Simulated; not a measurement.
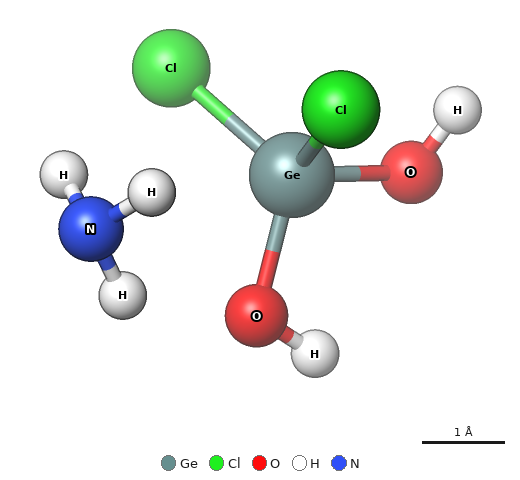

Starting structure of GeNH5O2Cl2. Style: ball-and-stick. Shown at a tilt.

The run was meant to prepare an end point of a later path (reaction) calculation, from a guessed geometry; whether the relaxed structure still is that end point isn't judged here.

The calculation used RKS BLYP-D4/def2-SVP.

Input
```yaml
crystal:
  periodic: [false, false, false]
  atoms:
    - { symbol: Ge, position_ang: [-0.077124, -0.127995, 0.143498] }
    - { symbol: Cl, position_ang: [-0.167799, -0.42703, 2.334105] }
    - { symbol: Cl, position_ang: [1.942273, -0.544637, -0.574138] }
    - { symbol: O, position_ang: [-0.766785, 1.392721, -0.496564] }
    - { symbol: H, position_ang: [-1.600668, 1.164725, -0.962959] }
    - { symbol: O, position_ang: [-1.18182, -1.342754, -0.573489] }
    - { symbol: H, position_ang: [-1.185332, -2.177505, -0.064741] }
    - { symbol: "N", position_ang: [1.413065, 2.389264, 1.216558] }
    - { symbol: H, position_ang: [2.11672, 1.853413, 0.699366] }
    - { symbol: H, position_ang: [0.632375, 2.61413, 0.591385] }
    - { symbol: H, position_ang: [1.060895, 1.807667, 2.003577] }
basis:
  gaussian: { orbitals: def2-SVP }
hamiltonian:
  xc: blyp
  dispersion: d4
relax:
  f_tol: 0.03
  max_steps: 50
output:
  orbitals: {}
```

Launched with:
```bash
dft run input.yaml --threads 4 --pin off --max-ram 5120MiB --backend cpu --events-out ev --progress --plain --runs-dir out
```

**What does the optimiser find from here?**

H11 moves most after the best rigid fit: 0.25 Å. Largest moves by element: H 0.25 Å, N 0.22 Å, Ge 0.17 Å, O 0.16 Å, Cl 0.10 Å. Some distances before and after: Ge1–Cl2 2.213 → 2.183 Å, N8–H11 1.040 → 1.029 Å, Ge1–Cl3 2.183 → 2.175 Å, Ge1–O4 1.788 → 1.783 Å. Among the angles between lasting bonds that change: Cl2–Ge1–O4 117.0° → 113.3°, H9–N8–H10 109.3° → 105.8°, Cl3–Ge1–O6 108.0° → 111.2°. After 6 accepted moves (7 points after the start) the energy has fallen by 0.048 eV. Largest force component: 0.52 eV/Å at the start, 0.016 eV/Å at the end. The line search rejected the trial step at point 3 of the run, counted from 0. Cost: 15 s on 4 threads of Arm Neoverse V2, with other jobs on the host, peak memory 0.22 GiB.

The structure at the end:

```xyz
11

Ge   -0.1636   -0.2715    0.1199
Cl   -0.2351   -0.4717    2.2921
Cl    1.8797   -0.6202   -0.5381
O    -0.7509    1.3076   -0.4625
H    -1.6200    1.1786   -0.8987
O    -1.2895   -1.4472   -0.6181
H    -1.2063   -2.3392   -0.2247
N     1.5164    2.5778    1.2432
H     2.1724    1.9644    0.7415
H     0.7073    2.6941    0.6179
H     1.1755    2.0294    2.0440
```

After the run, drawn alike:

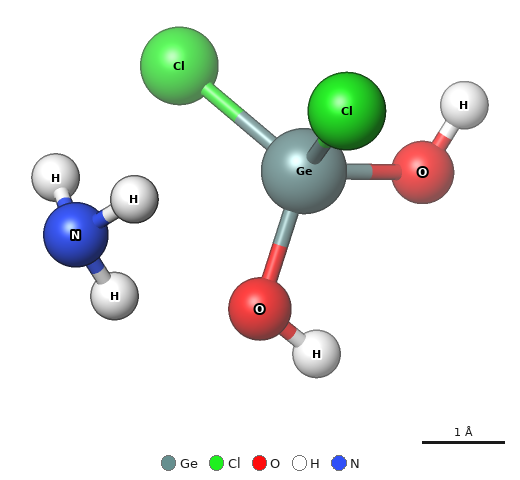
